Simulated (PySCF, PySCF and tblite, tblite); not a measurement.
# C₅H₈O₃: conformers and averaged spectra, part 2 of 3

PySCF and tblite. Atoms count from 0.

### 7 Couplings, conformer 1: B3LYP/6-31G*+pcJ-1

The job: settings as JSON, then the geometry in Å.

```
{"job": {"xc": "B3LYP", "basis": {"default": "6-31G*", "H": "pcJ-1"}, "nuclei": ["H", "F", "P", "Si", "B"], "kind": "j"}, "charge": 0, "multiplicity": 1}
C      2.138272     0.012874    -0.134666
C      0.862703    -0.807973     0.000610
C     -0.352546    -0.051950    -0.535740
C     -0.828500     1.099086     0.377764
O     -2.132600     0.718180     0.767563
C     -2.474327    -0.448949     0.193781
O     -3.513807    -0.995002     0.354485
O     -1.485370    -0.909255    -0.586159
H      2.982920    -0.547751     0.255308
H      2.332860     0.244686    -1.178912
H      2.063616     0.947668     0.415803
H      0.687799    -1.071539     1.045796
H      0.955272    -1.735305    -0.566476
H     -0.152867     0.294134    -1.556834
H     -0.879845     2.061185    -0.138769
H     -0.211179     1.198856     1.275034
```

The program printed:

```text
coarse grid: 13648 points
cycle   1  E = -420.8730536018  dE =  1.458e+00  |g| = 1.094e+00  |ddm| = 3.667e+00
cycle   2  E = -420.3698976515  dE =  5.032e-01  |g| = 1.962e+00  |ddm| = 2.144e+00
cycle   3  E = -421.0781053710  dE = -7.082e-01  |g| = 3.540e-01  |ddm| = 1.586e+00
cycle   4  E = -421.1019107305  dE = -2.381e-02  |g| = 9.118e-02  |ddm| = 3.179e-01
cycle   5  E = -421.1032585396  dE = -1.348e-03  |g| = 2.447e-02  |ddm| = 6.536e-02
cycle   6  E = -421.1033971073  dE = -1.386e-04  |g| = 6.078e-03  |ddm| = 2.341e-02
cycle   7  E = -421.1034047776  dE = -7.670e-06  |g| = 1.647e-03  |ddm| = 5.586e-03
final grid: 132640 points
cycle   8  E = -421.0375195170  dE = -4.043e-05  |g| = 8.106e-03  |ddm| = 2.725e-02
cycle   9  E = -421.0375037327  dE =  1.578e-05  |g| = 1.178e-02  |ddm| = 1.588e-02
cycle  10  E = -421.0375346135  dE = -3.088e-05  |g| = 1.775e-03  |ddm| = 9.938e-03
cycle  11  E = -421.0375351950  dE = -5.815e-07  |g| = 3.779e-04  |ddm| = 1.408e-03
cycle  12  E = -421.0375352187  dE = -2.370e-08  |g| = 1.494e-04  |ddm| = 3.821e-04
cycle  13  E = -421.0375352228  dE = -4.085e-09  |g| = 3.747e-05  |ddm| = 1.244e-04
cycle  14  E = -421.0375352230  dE = -2.509e-10  |g| = 1.247e-05  |ddm| = 3.512e-05
converged SCF energy = -421.0375352230

Indirect spin-spin couplings (Hz)
  i      j    bonds     total        FC       PSO       DSO        SD
  8 H    9 H    2    -14.542   -14.004     2.169    -2.707         -
  8 H   10 H    2    -14.520   -14.007     2.134    -2.647         -
  8 H   11 H    3      3.842     3.927     0.260    -0.344         -
  8 H   12 H    3      4.264     4.382     0.337    -0.455         -
  8 H   13 H    4     -0.688    -0.291     0.996    -1.392         -
  8 H   15 H    5     -0.163    -0.045     0.299    -0.418         -
  9 H   10 H    2    -13.165   -12.691     2.061    -2.535         -
  9 H   11 H    3     14.607    15.491     1.863    -2.746         -
  9 H   12 H    3      4.184     4.259     0.302    -0.377         -
  9 H   13 H    4      0.299    -0.246    -1.157     1.702         -
  9 H   15 H    5     -0.155     0.002     0.400    -0.557         -
 10 H   11 H    3      3.808     3.901     0.288    -0.381         -
 10 H   12 H    3     15.998    16.887     1.876    -2.764         -
 10 H   13 H    4     -0.165    -0.146     0.114    -0.134         -
 10 H   14 H    5      0.400     0.183    -0.443     0.660         -
 10 H   15 H    5      0.562    -0.189    -1.707     2.458         -
 11 H   12 H    2    -13.554   -13.319     1.651    -1.885         -
 11 H   13 H    3     11.008    11.864     1.750    -2.606         -
 11 H   14 H    4     -0.429     0.007     0.994    -1.429         -
 11 H   15 H    4      0.216    -0.405    -1.313     1.933         -
 12 H   13 H    3      2.744     2.735     0.226    -0.217         -
 12 H   15 H    4     -0.322     0.112     1.028    -1.461         -
 13 H   14 H    3     10.124     9.780    -0.439     0.783         -
 13 H   15 H    3      5.184     5.786     1.271    -1.873         -
 14 H   15 H    2     -8.732    -8.387     1.602    -1.947         -
```

It took 26 s on 1 thread of Arm Neoverse V2, shared host.

In short: HOMO -7.87 eV, LUMO 0.82 eV; dipole 5.47 D.

### 8 Couplings, conformer 2: B3LYP/6-31G*+pcJ-1

The job: settings as JSON, then the geometry in Å.

```
{"job": {"xc": "B3LYP", "basis": {"default": "6-31G*", "H": "pcJ-1"}, "nuclei": ["H", "F", "P", "Si", "B"], "kind": "j"}, "charge": 0, "multiplicity": 1}
C      2.198521     0.011550     0.124664
C      0.905742     0.108790    -0.675541
C     -0.267629    -0.505628     0.088809
C     -1.610216    -0.418392    -0.670822
O     -2.394795     0.458876     0.110651
C     -1.736181     0.805761     1.231862
O     -2.172425     1.521359     2.069951
O     -0.526628     0.231057     1.276924
H      2.464762    -1.028895     0.294764
H      3.010701     0.494172    -0.411875
H      2.075819     0.499106     1.087777
H      1.007620    -0.418364    -1.626091
H      0.679001     1.156885    -0.882151
H     -0.026095    -1.532969     0.383688
H     -2.121559    -1.382659    -0.743225
H     -1.494236     0.008294    -1.670795
```

The program printed:

```text
coarse grid: 13648 points
cycle   1  E = -420.8719965903  dE =  1.459e+00  |g| = 1.097e+00  |ddm| = 3.667e+00
cycle   2  E = -420.3601059283  dE =  5.119e-01  |g| = 1.973e+00  |ddm| = 2.167e+00
cycle   3  E = -421.0793894908  dE = -7.193e-01  |g| = 3.517e-01  |ddm| = 1.603e+00
cycle   4  E = -421.1027955868  dE = -2.341e-02  |g| = 9.408e-02  |ddm| = 3.170e-01
cycle   5  E = -421.1042611039  dE = -1.466e-03  |g| = 2.331e-02  |ddm| = 6.680e-02
cycle   6  E = -421.1043867075  dE = -1.256e-04  |g| = 6.133e-03  |ddm| = 2.267e-02
cycle   7  E = -421.1043943191  dE = -7.612e-06  |g| = 1.683e-03  |ddm| = 5.315e-03
final grid: 132640 points
cycle   8  E = -421.0381944517  dE = -3.494e-05  |g| = 7.912e-03  |ddm| = 2.365e-02
cycle   9  E = -421.0381799156  dE =  1.454e-05  |g| = 1.141e-02  |ddm| = 1.546e-02
cycle  10  E = -421.0382088469  dE = -2.893e-05  |g| = 1.941e-03  |ddm| = 9.634e-03
cycle  11  E = -421.0382095572  dE = -7.103e-07  |g| = 3.163e-04  |ddm| = 1.491e-03
cycle  12  E = -421.0382095728  dE = -1.569e-08  |g| = 1.404e-04  |ddm| = 3.280e-04
cycle  13  E = -421.0382095765  dE = -3.674e-09  |g| = 3.184e-05  |ddm| = 1.127e-04
cycle  14  E = -421.0382095767  dE = -1.851e-10  |g| = 1.126e-05  |ddm| = 3.117e-05
converged SCF energy = -421.0382095767

Indirect spin-spin couplings (Hz)
  i      j    bonds     total        FC       PSO       DSO        SD
  8 H    9 H    2    -14.080   -13.552     2.174    -2.701         -
  8 H   10 H    2    -13.612   -13.146     2.024    -2.490         -
  8 H   11 H    3      4.274     4.343     0.289    -0.358         -
  8 H   12 H    3     13.700    14.582     1.848    -2.730         -
  8 H   13 H    4      0.263    -0.252    -1.112     1.627         -
  8 H   14 H    5     -0.191    -0.035     0.429    -0.585         -
  8 H   15 H    5     -0.281    -0.053     0.613    -0.842         -
  9 H   10 H    2    -14.248   -13.729     2.121    -2.640         -
  9 H   11 H    3      3.532     3.681     0.390    -0.539         -
  9 H   12 H    3      3.766     3.822     0.209    -0.265         -
  9 H   13 H    4     -0.639    -0.226     1.020    -1.432         -
  9 H   14 H    5     -0.249     0.069     0.824    -1.142         -
  9 H   15 H    5     -0.183    -0.020     0.513    -0.676         -
 10 H   11 H    3     14.905    15.795     1.866    -2.756         -
 10 H   12 H    3      3.677     3.732     0.229    -0.284         -
 10 H   13 H    4     -0.230    -0.197     0.104    -0.137         -
 10 H   14 H    5     -0.296     0.040     0.832    -1.168         -
 10 H   15 H    5     -0.325    -0.046     0.710    -0.989         -
 11 H   12 H    2    -13.632   -13.362     1.703    -1.973         -
 11 H   13 H    3      1.763     1.732     0.236    -0.205         -
 11 H   14 H    4     -0.430    -0.325     0.266    -0.372         -
 11 H   15 H    4      0.312    -0.193    -1.009     1.515         -
 12 H   13 H    3     11.003    11.861     1.754    -2.612         -
 12 H   14 H    4     -0.564    -0.100     1.070    -1.534         -
 12 H   15 H    4      0.157    -0.322    -0.964     1.443         -
 13 H   14 H    3     10.304     9.975    -0.405     0.734         -
 13 H   15 H    3      4.546     5.124     1.244    -1.822         -
 14 H   15 H    2     -8.781    -8.412     1.665    -2.034         -
```

Wall time 26 s (1 thread of Arm Neoverse V2, shared host).

Key values: HOMO -7.90 eV, LUMO 0.90 eV; dipole 5.27 D.

### 9 Couplings, conformer 3: B3LYP/6-31G*+pcJ-1

The job: settings as JSON, then the geometry in Å.

```
{"job": {"xc": "B3LYP", "basis": {"default": "6-31G*", "H": "pcJ-1"}, "nuclei": ["H", "F", "P", "Si", "B"], "kind": "j"}, "charge": 0, "multiplicity": 1}
C      1.395380     1.002604    -0.370068
C      1.110057     0.053646     0.789008
C     -0.321104    -0.496474     0.779198
C     -0.680920    -1.311460    -0.481712
O     -1.596810    -0.487169    -1.173478
C     -1.925584     0.577569    -0.419833
O     -2.700878     1.413502    -0.744210
O     -1.265213     0.564755     0.747507
H      1.286136     0.507084    -1.332140
H      0.716451     1.851724    -0.339409
H      2.412998     1.376529    -0.295420
H      1.254493     0.586078     1.730080
H      1.795946    -0.795380     0.768233
H     -0.499489    -1.070967     1.694887
H     -1.170517    -2.260218    -0.240480
H      0.181455    -1.502879    -1.123576
```

The program printed:

```text
coarse grid: 13648 points
cycle   1  E = -420.8718487689  dE =  1.460e+00  |g| = 1.095e+00  |ddm| = 3.667e+00
cycle   2  E = -420.3677875311  dE =  5.041e-01  |g| = 1.962e+00  |ddm| = 2.175e+00
cycle   3  E = -421.0781368503  dE = -7.103e-01  |g| = 3.516e-01  |ddm| = 1.604e+00
cycle   4  E = -421.1015882103  dE = -2.345e-02  |g| = 9.316e-02  |ddm| = 3.191e-01
cycle   5  E = -421.1030266135  dE = -1.438e-03  |g| = 2.308e-02  |ddm| = 6.637e-02
cycle   6  E = -421.1031473803  dE = -1.208e-04  |g| = 6.604e-03  |ddm| = 2.287e-02
cycle   7  E = -421.1031565295  dE = -9.149e-06  |g| = 1.459e-03  |ddm| = 5.874e-03
final grid: 132640 points
cycle   8  E = -421.0371857232  dE = -4.323e-05  |g| = 8.264e-03  |ddm| = 2.738e-02
cycle   9  E = -421.0371683633  dE =  1.736e-05  |g| = 1.224e-02  |ddm| = 1.640e-02
cycle  10  E = -421.0372013605  dE = -3.300e-05  |g| = 2.117e-03  |ddm| = 1.033e-02
cycle  11  E = -421.0372022080  dE = -8.476e-07  |g| = 3.703e-04  |ddm| = 1.658e-03
cycle  12  E = -421.0372022314  dE = -2.333e-08  |g| = 1.328e-04  |ddm| = 3.765e-04
cycle  13  E = -421.0372022345  dE = -3.157e-09  |g| = 3.792e-05  |ddm| = 1.129e-04
cycle  14  E = -421.0372022348  dE = -2.690e-10  |g| = 9.061e-06  |ddm| = 3.231e-05
converged SCF energy = -421.0372022348

Indirect spin-spin couplings (Hz)
  i      j    bonds     total        FC       PSO       DSO        SD
  8 H    9 H    2    -13.301   -12.948     1.776    -2.129         -
  8 H   10 H    2    -14.739   -14.299     2.005    -2.444         -
  8 H   11 H    3     14.867    15.731     1.818    -2.682         -
  8 H   12 H    3      3.696     3.771     0.245    -0.320         -
  8 H   13 H    4     -1.004    -0.487     1.118    -1.635         -
  8 H   14 H    5     -0.269     0.017     0.671    -0.958         -
  8 H   15 H    5      0.523    -0.364    -2.064     2.951         -
  9 H   10 H    2    -14.874   -14.426     1.982    -2.431         -
  9 H   11 H    3      3.885     3.915     0.162    -0.191         -
  9 H   12 H    3     14.646    15.507     1.809    -2.670         -
  9 H   13 H    4     -1.026    -0.528     1.063    -1.561         -
  9 H   14 H    5     -0.315     0.150     1.057    -1.522         -
 10 H   11 H    3      4.002     4.077     0.253    -0.329         -
 10 H   12 H    3      3.900     4.012     0.318    -0.430         -
 10 H   13 H    4      0.425     0.869     1.194    -1.638         -
 10 H   14 H    5     -0.532    -0.114     1.009    -1.427         -
 10 H   15 H    5     -0.170    -0.023     0.361    -0.508         -
 11 H   12 H    2    -14.432   -14.132     1.798    -2.098         -
 11 H   13 H    3      4.684     4.532    -0.080     0.232         -
 11 H   14 H    4     -0.230     0.219     1.112    -1.561         -
 11 H   15 H    4     -0.375     0.074     1.059    -1.508         -
 12 H   13 H    3      1.745     1.694     0.165    -0.113         -
 12 H   14 H    4     -0.470    -0.335     0.341    -0.477         -
 12 H   15 H    4      0.268    -0.202    -0.991     1.461         -
 13 H   14 H    3     10.477    10.145    -0.410     0.743         -
 13 H   15 H    3      3.688     4.226     1.171    -1.710         -
 14 H   15 H    2     -8.989    -8.648     1.612    -1.953         -
```

It took 27 s on 1 thread of Arm Neoverse V2, shared host.

Key values: HOMO -7.89 eV, LUMO 0.77 eV; dipole 5.23 D.

### 10 Boltzmann average: properties at PBE0/pcSseg-1

The job: settings as JSON, then the geometry in Å.

```
{"job": {"study": "conf", "smiles": "CC[C@@H]1COC(=O)O1", "search": {"seed": 7238, "n_embed": 60, "ff_keep": 14, "window": 3.0, "nmax": 9, "temps": [150, 200, 250, 298.15, 400], "t_ref": 298.15, "order": 0.002}, "level": {"nmr": {"xc": "PBE0", "basis": "pcSseg-1"}, "j": {"xc": "B3LYP", "basis": {"default": "6-31G*", "H": "pcJ-1"}, "nuclei": ["H", "F", "P", "Si", "B"]}}, "kind": "conf"}, "charge": 0, "multiplicity": 1}
C      2.198521     0.011550     0.124664
C      0.905742     0.108790    -0.675541
C     -0.267629    -0.505628     0.088809
C     -1.610216    -0.418392    -0.670822
O     -2.394795     0.458876     0.110651
C     -1.736181     0.805761     1.231862
O     -2.172425     1.521359     2.069951
O     -0.526628     0.231057     1.276924
H      2.464762    -1.028895     0.294764
H      3.010701     0.494172    -0.411875
H      2.075819     0.499106     1.087777
H      1.007620    -0.418364    -1.626091
H      0.679001     1.156885    -0.882151
H     -0.026095    -1.532969     0.383688
H     -2.121559    -1.382659    -0.743225
H     -1.494236     0.008294    -1.670795
```

The program printed:

```text
conformer  sym    E(xTB)   E(DFT)   G(298.15 K)  weight  dipole/D
    1     C1      0.000    0.674    0.517   0.1795    5.892
    2     C1      0.086    0.228    0.000   0.4295    5.681
    3     C1      0.415    0.000    0.056   0.3910    5.629

mean shielding (ppm) by class
class atoms           150 K      200 K      250 K   298.15 K      400 K
  0 C  0            177.707    177.482    177.348    177.263    177.158
  1 C  1            153.452    153.316    153.232     153.18    153.113
  2 C  2            109.227    109.097     109.01    108.951    108.871
  3 C  3            116.886    116.749    116.659    116.597    116.513
  4 O  4            186.186    186.487    186.694    186.838    187.039
  5 C  5             27.544     27.591     27.622     27.644     27.675
  6 O  6             38.153      38.12     38.103     38.093     38.082
  7 O  7              172.5    172.133    171.847    171.632    171.313
  8 H  8,9,10        30.593     30.598     30.604     30.609     30.617
  9 H  11            29.997     30.032     30.055      30.07     30.091
 10 H  12              30.3     30.254      30.22     30.195      30.16
 11 H  13            27.183     27.203     27.217     27.227      27.24
 12 H  14            27.187     27.183     27.181      27.18     27.178
 13 H  15             27.64     27.644     27.646     27.648     27.649
```

The search (ETKDG and KDG, MMFF94s, GFN2-xTB) embedded 60 structures, kept 6 distinct ones after the force field and 3 after xTB; 3 were carried on (window 3.0 kcal/mol at the search's own energies). Energies: PBE0/pcSseg-1 with D3(BJ).

Conformer by conformer (298 K):

| no. | group | mirror pair | ΔE xTB | ΔE DFT | ΔG | weight (%) | μ (D) | C0–C1–C2–O7 (°) | A, B, C (GHz) |
| --- | --- | --- | --- | --- | --- | --- | --- | --- | --- |
| 1 | C1 | no | 0.00 | 0.67 | 0.52 | 17.9 | 5.89 | 171 | 5.39, 1.31, 1.14 |
| 2 | C1 | no | 0.09 | 0.23 | 0.00 | 42.9 | 5.68 | 64 | 4.11, 1.51, 1.20 |
| 3 | C1 | no | 0.41 | 0.00 | 0.06 | 39.1 | 5.63 | -55 | 3.54, 1.73, 1.54 |

Energies in kcal/mol. ΔG holds xTB vibrations and rotation, symmetry numbers and mirror pairs.

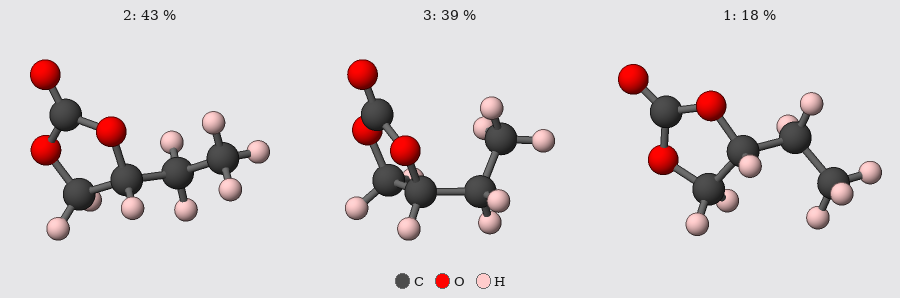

Conformers, most populated first.

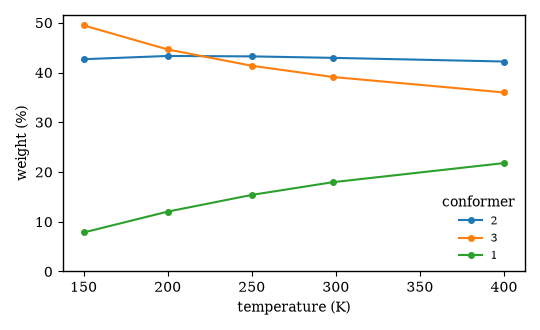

Weights against temperature.

Other ways of weighting, at the same temperature:

| scheme | 2 | 3 | 1 | mean μ (D) |
| --- | --- | --- | --- | --- |
| DFT free energy | 43 | 39 | 18 | 5.70 |
| DFT energy, symmetry counted | 34 | 50 | 16 | 5.69 |
| DFT energy alone | 34 | 50 | 16 | 5.69 |
| xTB energy, symmetry counted | 37 | 21 | 42 | 5.76 |
| xTB free energy | 42 | 15 | 43 | 5.76 |
| lowest conformer only | 100 | 0 | 0 | 5.68 |
| equal weights | 33 | 33 | 33 | 5.73 |
| conformers found from three starts alone | 52 | 48 | 0 | 5.66 |

Shifts against references run at the same level ($^{17}$O H2O 336.1, $^{13}$C TMS 186.9, $^{1}$H TMS 31.72 ppm of shielding), by class of atoms, at 298 K:

| atoms | environment | no. 2 | no. 3 | no. 1 | average |
| --- | --- | --- | --- | --- | --- |
| C5 | carbonate carbon | 158.9 | 159.8 | 158.9 | 159.3 |
| C2 | sp3 CH bonded to O | 79.2 | 76.2 | 78.9 | 78.0 |
| C3 | sp3 CH2 bonded to O | 71.6 | 68.5 | 71.3 | 70.3 |
| C1 | sp3 CH2 | 35.8 | 31.4 | 34.0 | 33.7 |
| C0 | methyl carbon | 13.2 | 5.7 | 9.9 | 9.7 |
| H14 | hydrogen on an sp3 CH2 bonded to O | 4.59 | 4.47 | 4.55 | 4.54 |
| H13 | hydrogen on an sp3 CH bonded to O | 4.33 | 4.75 | 4.32 | 4.49 |
| H15 | hydrogen on an sp3 CH2 bonded to O | 4.01 | 4.14 | 4.07 | 4.07 |
| H11 | hydrogen on an sp3 CH2 | 1.33 | 2.10 | 1.40 | 1.65 |
| H12 | hydrogen on an sp3 CH2 | 1.61 | 1.13 | 2.15 | 1.52 |
| H8, H9, H10 | hydrogen on a methyl carbon | 1.28 | 1.03 | 0.86 | 1.11 |
| O6 | carbonate carbonyl oxygen | 298.7 | 297.3 | 297.8 | 298.0 |
| O7 | carbonate alkoxy oxygen | 163.6 | 162.4 | 170.9 | 164.4 |
| O4 | carbonate alkoxy oxygen | 147.2 | 152.8 | 146.5 | 149.2 |

Couplings (Hz, B3LYP/6-31G*+pcJ-1; one pair named for each class), from conformers that hold 100 % of the weight:

| pair | bonds | no. 2 | no. 3 | no. 1 | average |
| --- | --- | --- | --- | --- | --- |
| H8–H9 | 2 | -14.0 | -14.3 | -14.1 | -14.1 |
| H11–H12 | 2 | -13.6 | -14.4 | -13.6 | -13.9 |
| H14–H15 | 2 | -8.8 | -9.0 | -8.7 | -8.8 |
| H13–H14 | 3 | 10.3 | 10.5 | 10.1 | 10.3 |
| H8–H11 | 3 | 7.6 | 7.6 | 7.4 | 7.5 |
| H8–H12 | 3 | 7.0 | 7.4 | 8.2 | 7.4 |
| H12–H13 | 3 | 11.0 | 1.7 | 2.7 | 5.9 |
| H11–H13 | 3 | 1.8 | 4.7 | 11.0 | 4.6 |
| H13–H15 | 3 | 4.5 | 3.7 | 5.2 | 4.3 |

Effective distances for nuclear Overhauser effects, ⟨r⁻⁶⟩^(−1/6) over all pairs of two classes (Å): H11···H12 1.77; H14···H15 1.78; H13···H14 2.38; H11···H13 2.52; H8···H11 2.60; H8···H12 2.61; H12···H13 2.65; H12···H15 2.66.

### 11 Shieldings, conformer 1: PBE0/pcSseg-1

The job: settings as JSON, then the geometry in Å.

```
{"job": {"xc": "PBE0", "basis": "pcSseg-1", "scf": {"conv": 0.001, "max_cycle": 81}, "kind": "nmr", "pop": false}, "charge": 0, "multiplicity": 1}
C      2.138272     0.012874    -0.134666
C      0.862703    -0.807973     0.000610
C     -0.352546    -0.051950    -0.535740
C     -0.828500     1.099086     0.377764
O     -2.132600     0.718180     0.767563
C     -2.474327    -0.448949     0.193781
O     -3.513807    -0.995002     0.354485
O     -1.485370    -0.909255    -0.586159
H      2.982920    -0.547751     0.255308
H      2.332860     0.244686    -1.178912
H      2.063616     0.947668     0.415803
H      0.687799    -1.071539     1.045796
H      0.955272    -1.735305    -0.566476
H     -0.152867     0.294134    -1.556834
H     -0.879845     2.061185    -0.138769
H     -0.211179     1.198856     1.275034
```

The program printed:

```text
final grid: 132640 points
cycle   1  E = -420.3303986122  dE =  1.492e+00  |g| = 1.030e+00  |ddm| = 3.494e+00
cycle   2  E = -419.9597490044  dE =  3.706e-01  |g| = 1.767e+00  |ddm| = 1.600e+00
cycle   3  E = -420.5087748717  dE = -5.490e-01  |g| = 2.931e-01  |ddm| = 1.133e+00
cycle   4  E = -420.5238323586  dE = -1.506e-02  |g| = 8.049e-02  |ddm| = 2.184e-01
cycle   5  E = -420.5248282929  dE = -9.959e-04  |g| = 1.712e-02  |ddm| = 4.325e-02
converged SCF energy = -420.5248282929

GIAO shielding tensors (ppm)
atom      isotropic    diamagn.    paramagn.     s11        s22        s33       span
  0 C      175.806     248.401     -72.596    167.300    173.515    186.602     19.301
  1 C      151.305     248.624     -97.318    140.011    145.970    167.935     27.924
  2 C      107.116     249.197    -142.081     76.010     93.422    151.915     75.905
  3 C      115.208     249.647    -134.440     90.827    100.991    153.805     62.978
  4 O      187.681     395.730    -208.049     48.694    196.255    318.093    269.398
  5 C       27.727     247.607    -219.879    -61.312     25.265    119.229    180.541
  6 O       36.222     394.490    -358.267   -125.327    -78.914    312.907    438.234
  7 O      163.183     399.438    -236.255     43.878    180.012    265.658    221.780
  8 H       30.316      28.146       2.169     25.637     27.470     37.840     12.203
  9 H       30.913      29.799       1.114     26.589     28.660     37.488     10.899
 10 H       31.165      30.685       0.480     26.375     30.524     36.596     10.221
 11 H       30.357      32.028      -1.671     26.230     30.178     34.664      8.435
 12 H       29.493      30.928      -1.436     24.616     29.149     34.713     10.097
 13 H       27.506      32.139      -4.632     24.140     27.281     31.098      6.958
 14 H       27.256      29.990      -2.735     23.289     26.535     31.943      8.654
 15 H       27.802      31.314      -3.512     23.725     28.016     31.666      7.941
```

It took 16 s on 1 thread of Arm Neoverse V2, shared host.

In short: HOMO -8.54 eV, LUMO 0.90 eV; dipole 5.89 D.

The input is unsound on purpose (SCF threshold far too loose), so these values are not to be used.

(Continued in part 3 of 3.)
